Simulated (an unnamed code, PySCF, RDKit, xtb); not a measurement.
# CH5AlNO+: from the formula to a structure

Given the formula CH5AlNO+ (charge +1) and nothing else, which arrangement of the atoms is the most stable in the gas at 298.15 K, and what are its properties?

The funnel: GFN2-xTB relaxations, single points with a density functional, relaxations at PBE0-D3(BJ)/def2-SVP, harmonic vibrations, and a last energy at a higher level. All values are calculated.

7 further runs of the same task are left out: 7 set aside as unsound or not needed.

### Step 1. Candidates

A program enumerates the bonding patterns with one Lewis structure each (two rings at most, one unusual centre or charged pair), with their diastereomers. O–O, O–halogen and N–halogen bonds and N–N–N chains are not drawn. That gives 81 candidates.

c013 [NH2+]=[CH][AlH][OH]; c017 [OH+]=N[CH2][AlH2]; c045 [CH2+][O][AlH][NH2]; c048 C[N](O)[AlH+]; c057 [CH2+][AlH][O]N; c070 O[C@@H]1[NH2+][AlH]1; c090 NC[O][AlH+]; c097 [CH2]1O[NH2+][AlH]1; c098 C[N@@H+]1[O][AlH]1; c100 [OH2+][C@@H]1[NH][AlH]1; c128 O/[NH+]=[CH]/[AlH2]; c153 [CH3][Al+][O]N; c158 [AlH2][C@@H]1[NH2+]O1; c168 C=[N][AlH][OH2+]; c202 [OH2+]/N=[CH]\[AlH2]; c206 O/C=[NH+]\[AlH2]; c223 [OH2+]/C=[N]/[AlH2]; c250 [OH2+][Al]1[CH2][NH]1; c257 N=[O+][CH2][AlH2]; c283 C=[NH+][AlH][OH]; c287 O=[NH+][CH2][AlH2]; c289 [CH3][Al+][NH]O; c303 [OH2+][N@]1[CH2][AlH]1; c360 [NH2+]=[C](O)[AlH2]; c364 CN[O][AlH+]; c383 C1[NH2+][AlH][O]1; c391 [NH3+][Al]1[CH2][O]1; c392 C/[O+]=[N]/[AlH2]; c402 NO[CH2][AlH+]; c406 N[CH2][Al+][OH]; c411 C[O][Al+][NH2]; c419 C[N@]1[OH+][AlH]1; c442 [CH3][AlH][O+]=N; c443 [CH2]1[OH+][NH][AlH]1; c451 [NH2+]=C[O][AlH2]; c466 C[NH][Al+][OH]; c487 O/C=[NH+]/[AlH2]; c501 O=C[NH2+][AlH2]; c518 C=[NH+][O][AlH2]; c520 C=[N+](O)[AlH2]; and 41 more.

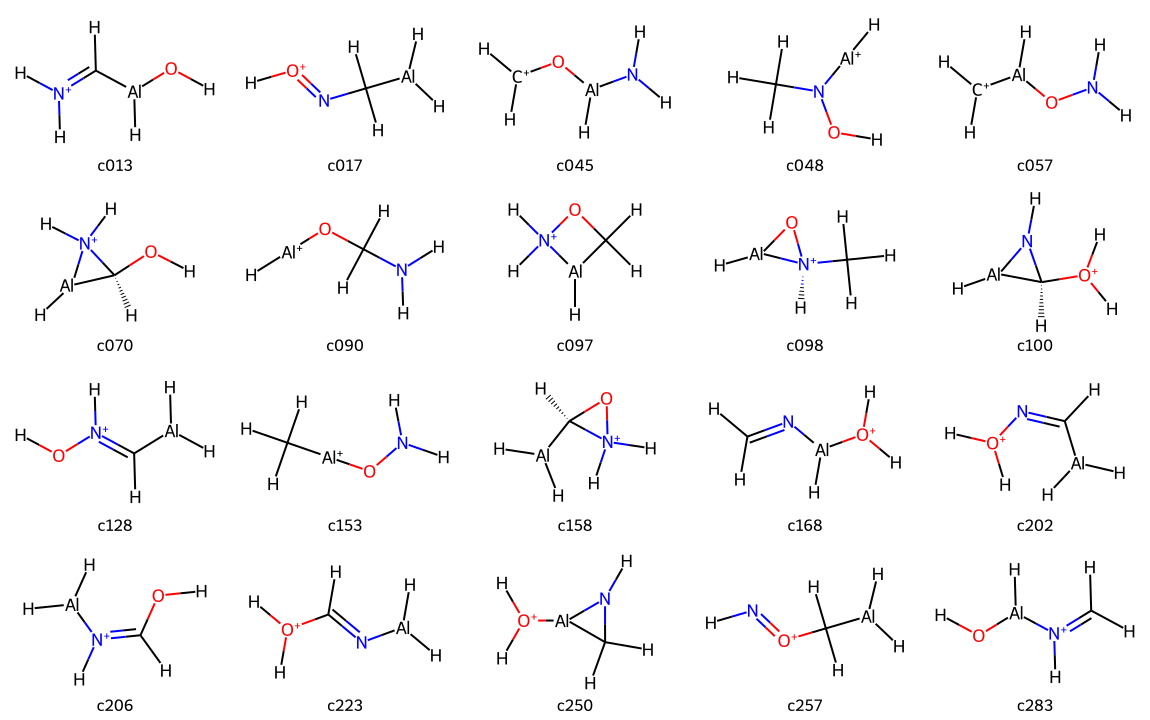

Structural formulas of the candidates (the first 20).

Candidates are built by distance geometry, with a force field where one applies, in up to four conformers (letters a to d). 15 starts with atoms placed at random are added, to find patterns that the rules miss.

### Step 2. Search with GFN2-xTB

All 122 starts are relaxed the same way. One of them, c013a (enumerated, embedded by distance geometry and UFF), in full:

The input, start.xyz:

```xyz
9
c013a
C     -1.636207     0.142335     0.845368
Al    -2.000027     0.431317    -1.064503
N     -2.535652     0.255236     1.733985
O     -3.776620     0.917612    -1.593189
H     -3.492275     0.559371     1.509469
H     -2.321949     0.141833     2.725790
H     -0.657729    -0.112294     1.141419
H     -0.908098     0.237200    -2.161038
H     -3.721672     1.879312    -1.590862
```

On the command line:

```console
xtb start.xyz --gfn 2 --opt --chrg 1
```

The log of the run, shortened:

```text
* xtb version 6.7.1
[...]
          :  # basis functions                  27          :
[...]
          :  # electrons                        22          :
[...]
          :  Hamiltonian                  GFN2-xTB          :
[...]
          :  net charge                          1          :
          :  unpaired electrons                  0          :
[...]
   *** convergence criteria satisfied after 13 iterations ***
[...]
   *** GEOMETRY OPTIMIZATION CONVERGED AFTER 25 ITERATIONS ***
[...]
   *** convergence criteria satisfied after 3 iterations ***
[...]
         ::                     SUMMARY                     ::
         :::::::::::::::::::::::::::::::::::::::::::::::::::::
         :: total energy             -12.346305922502 Eh    ::
         :: gradient norm              0.000977350510 Eh/a0 ::
         :: HOMO-LUMO gap              2.387764892945 eV    ::
         ::.................................................::
         :: SCC energy               -12.488905411123 Eh    ::
         :: -> isotropic ES            0.140446571296 Eh    ::
         :: -> anisotropic ES         -0.014573458240 Eh    ::
         :: -> anisotropic XC          0.003540398889 Eh    ::
         :: -> dispersion             -0.003021064972 Eh    ::
         :: repulsion energy           0.142599488621 Eh    ::
         :: add. restraining           0.000000000000 Eh    ::
         :: total charge               1.000000000000 e     ::
         :::::::::::::::::::::::::::::::::::::::::::::::::::::
[...]
        11        2.0000           -0.5956295             -16.2079 (HOMO)
        12                         -0.5078807             -13.8201 (LUMO)
[...]
          | TOTAL ENERGY              -12.346305922502 Eh   |
          | GRADIENT NORM               0.000977350510 Eh/α |
          | HOMO-LUMO GAP               2.387764892945 eV   |
           -------------------------------------------------
[...]
```

### Step 3. Distinct minima at GFN2-xTB

118 of the 122 relaxations converged; 44 ended on a minimum already found. 74 distinct structures remain, the lowest 22 here:

```tsv
label	start	SMILES after	spin	energy (kcal/mol)	note
c955b	drawn	[CH2][NH][AlH][OH] ‡	singlet	0.0	bonds changed
c048a	drawn	[CH2][NH][AlH][OH] ‡	singlet	0.9	bonds changed
c451a	drawn	[NH2+]=C[O][AlH2]	singlet	7.3	
c466a	drawn	[CH3][NH][Al][OH] ‡	singlet	13.2	
c411a	drawn	[CH3][O][Al][NH2] ‡	singlet	19.6	
c406a	drawn	[NH2][CH2][Al][OH] ‡	singlet	20.6	
c013a	drawn	[NH2+]=[CH][AlH][OH]	singlet	21.2	
c786a	drawn	[NH2][CH][AlH][OH] ‡	singlet	21.3	bonds changed
c090b	drawn	[CH2]1[NH2][AlH][O]1 ‡	singlet	22.3	bonds changed
c733a	drawn	[OH][Al]1[CH2][NH2]1 ‡	singlet	25.0	
c090a	drawn	[NH2][CH2][O][AlH] ‡	singlet	28.7	
c839b	drawn	[CH2]1[NH][AlH][OH]1 ‡	singlet	29.4	bonds changed
c764a	drawn	[CH+]1[NH][AlH2-][OH+]1	singlet	30.6	bonds changed
c045a	drawn	[CH2+][O][AlH][NH2]	singlet	31.4	
c168b	drawn	C=[N][AlH][OH2+]	singlet	32.5	
c206a	drawn and random	O/C=[NH+]\[AlH2]	singlet	34.5	
c202a	drawn	[CH][N][AlH2][OH2] ‡	singlet	35.1	bonds changed
c076	random	[H][H][AlH2][O][C][NH] ‡	singlet	36.1	
c487a	drawn	O/C=[NH+]/[AlH2]	singlet	36.3	
c784a	drawn	[NH2][Al]1[CH2][OH+]1	singlet	45.3	bonds changed
c803a	drawn	[NH2][Al]1[CH2][OH+]1	singlet	45.7	
c100a	drawn	[OH2][AlH]1[CH][NH]1 ‡	singlet	48.7	bonds changed
```

‡ marks the bonded skeleton alone, with all bonds drawn single: no Lewis structure was assigned that passes a check against the bond lengths.

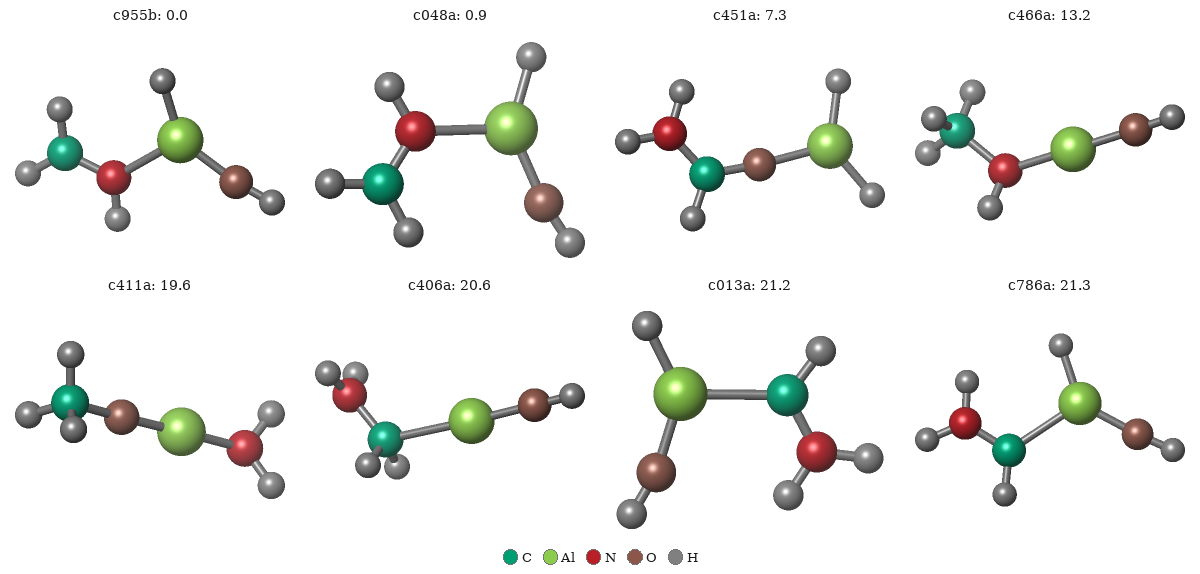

The 8 lowest minima that did not fall apart, with their GFN2-xTB energies in kcal/mol.

### Step 4. Single points on the low minima

A choice of the minima (the low ones first, few conformers of a pattern, up to a cap) and the lowest that fell apart get a single point at r2SCAN-D4/def2-SVP on the tight-binding geometry, and one at HF/STO-3G for comparison. The lowest singlets are also tried as triplets at the same geometry (label ending in t). Within 40 kcal/mol but not screened, among others: c202a, c076, c487a. The first, c955b:

The input, input.yaml:

```yaml
crystal:
  periodic: [false, false, false]
  atoms:
    - {symbol: C, position_ang: [-0.448207, 1.404977, 0.603071]}
    - {symbol: Al, position_ang: [0.582502, -0.616418, -1.131361]}
    - {symbol: "N", position_ang: [0.267931, 0.362749, 0.547530]}
    - {symbol: O, position_ang: [1.526282, -1.902161, -0.881393]}
    - {symbol: H, position_ang: [2.070854, -2.685260, -0.866515]}
    - {symbol: H, position_ang: [0.688586, 0.035889, 1.424627]}
    - {symbol: H, position_ang: [-0.630959, 1.955474, 1.524993]}
    - {symbol: H, position_ang: [-0.908239, 1.776763, -0.312272]}
    - {symbol: H, position_ang: [-0.136997, 0.078890, -2.240915]}
basis:
  gaussian:
    orbitals: def2-SVP
total_charge: 1
hamiltonian:
  xc: {name: r2SCAN}
  dispersion: d4
scf:
  lower_state_search: off
```

On the command line:

```console
dft run input.yaml --threads 2 --pin off --max-ram 4350MiB --events-out events.jsonl --progress --plain --runs-dir runs
```

The log of the run, shortened:

```text
Warning: RAYON_NUM_THREADS=2 ignored (pool sized by the plan → 2); use --threads N
Functional definition: r2SCAN
  name "r2SCAN"
[...]
956 factors; their error is unknown
[...]
mean field -11238.23703244 eV, -412.9975933914 hartree, gradient 5.8e-6 eV, S^2 0.000000; 0 other end points of the search recorded, 0 dependent functions left out
reference -11238.23704393 eV, -412.9975938136 hartree; 19, 19 occupied and 66, 66 virtual orbitals, 956 factors
Total energy: -11238.26614504 eV, -412.9986632598 hartree
Checks for a lower state left out: stability, starts, cluster_reference, orbital_swaps, neighbouring_geometries, increment
```

It took 1.1 s on 2 threads of Arm Neoverse V2, shared host.

Relative energies in kcal/mol, each column from its lowest structure that stays in one piece:

```tsv
label	SMILES	spin	GFN2-xTB	HF/STO-3G	r2SCAN-D4/def2-SVP
c048a	[CH2][NH][AlH][OH] ‡	singlet	0.9	33.1	0.0
c955b	[CH2][NH][AlH][OH] ‡	singlet	0.0	32.9	0.0
c090b	[CH2]1[NH2][AlH][O]1 ‡	singlet	22.3	0.0	12.0
c451a	[NH2+]=C[O][AlH2]	singlet	7.3	35.1	12.1
c733a	[OH][Al]1[CH2][NH2]1 ‡	singlet	25.0	43.3	12.7
c411a	[CH3][O][Al][NH2] ‡	singlet	19.6	33.8	14.4
c466a	[CH3][NH][Al][OH] ‡	singlet	13.2	41.5	15.5
c013a	[NH2+]=[CH][AlH][OH]	singlet	21.2	56.4	17.1
c786a	[NH2][CH][AlH][OH] ‡	singlet	21.3	59.7	19.6
c839b	[CH2]1[NH][AlH][OH]1 ‡	singlet	29.4	8.9	23.5
c406a	[NH2][CH2][Al][OH] ‡	singlet	20.6	68.1	24.7
c206a	O/C=[NH+]\[AlH2]	singlet	34.5	42.4	27.8
c045a	[CH2+][O][AlH][NH2]	singlet	31.4	38.1	28.2
c168b	C=[N][AlH][OH2+]	singlet	32.5	39.7	28.8
c764a	[CH+]1[NH][AlH2-][OH+]1	singlet	30.6	31.5	29.8
c090a	[NH2][CH2][O][AlH] ‡	singlet	28.7	69.3	38.9
c048at	[CH2][NH][AlH][OH] ‡	triplet	–	–	116.6
c122	[H][H][Al]([NH])[O][CH2] ‡	singlet	100.4	201.0	131.7
c090bt	[CH2]1[NH2][AlH][O]1 ‡	triplet	–	–	148.2
```

‡ marks the bonded skeleton alone, with all bonds drawn single: no Lewis structure was assigned that passes a check against the bond lengths.

### Step 5. A second chance for lost patterns

Some ordinary bonding patterns rearranged or fell apart under GFN2-xTB. Their starts are relaxed at r2SCAN-D4/def2-SVP instead (label ending in r). The first, c070ar:

The input, input.yaml:

```yaml
crystal:
  periodic: [false, false, false]
  atoms:
    - {symbol: C, position_ang: [-1.274372, -0.301630, -0.953219]}
    - {symbol: Al, position_ang: [-2.589510, -1.157363, -2.103434]}
    - {symbol: "N", position_ang: [-0.669206, -0.850455, -2.210836]}
    - {symbol: O, position_ang: [-1.344900, 1.065516, -0.977537]}
    - {symbol: H, position_ang: [-1.906521, 1.329487, -0.213527]}
    - {symbol: H, position_ang: [-0.878821, -0.772801, -0.036267]}
    - {symbol: H, position_ang: [-0.336490, -0.121776, -2.847946]}
    - {symbol: H, position_ang: [-0.088757, -1.665415, -1.971142]}
    - {symbol: H, position_ang: [-3.975628, -1.097650, -2.776347]}
basis:
  gaussian: {orbitals: def2-SVP}
total_charge: 1
scf: {lower_state_search: off}
hamiltonian: {xc: {name: r2SCAN}, dispersion: d4}
relax: {f_tol: 0.01}
```

On the command line:

```console
dft run input.yaml --threads 2 --pin off --max-ram 4350MiB --events-out events.jsonl --progress --plain --runs-dir runs
```

The log of the run, shortened:

```text
Warning: RAYON_NUM_THREADS=2 ignored (pool sized by the plan → 2); use --threads N
[...]
[... 2 set-up lines as earlier in the session ...]
[...]
956 factors; their error is unknown
[...]
mean field -11235.17793834 eV, -412.8851737569 hartree, gradient 3.9e-6 eV, S^2 0.000000; 0 other end points of the search recorded, 0 dependent functions left out
[...]
reference -11235.17794943 eV, -412.8851741644 hartree; 19, 19 occupied and 66, 66 virtual orbitals, 956 factors
[...]
Atom 5 at    -0.814235    -0.759212    -0.007790 Å, force     0.001913    -0.001406    -0.003721 eV/Å
Atom 6 at    -0.319515    -0.077253    -2.712874 Å, force    -0.002734     0.002838     0.002653 eV/Å
Atom 7 at    -0.161226    -1.617303    -2.113846 Å, force    -0.000689    -0.002121    -0.001487 eV/Å
Atom 8 at    -3.892719    -1.393417    -3.024173 Å, force    -0.001681    -0.001741    -0.002874 eV/Å
Dipole moment:    -0.044693    -0.433211     0.027070 e Å
Checks for a lower state left out: stability, starts, cluster_reference, orbital_swaps, neighbouring_geometries, increment
```

It took 13 s on 2 threads of Arm Neoverse V2, shared host.

Energies at r2SCAN-D4/def2-SVP after that relaxation, from the lowest structure of the screen (which was not relaxed at this level):

```tsv
label	SMILES	spin	energy (kcal/mol)
c070ar	O[C@@H]1[NH2+][AlH]1	singlet	59.5
c097ar	[CH2]1O[NH2+][AlH]1	singlet	83.1
c158ar	[AlH2][C@@H]1[NH2+]O1	singlet	124.7
c287ar	O=[NH+][CH2][AlH2]	singlet	109.1
c360ar	[NH2+]=[C](O)[AlH2]	singlet	45.5
```

(Continued in part 2 of 3.)
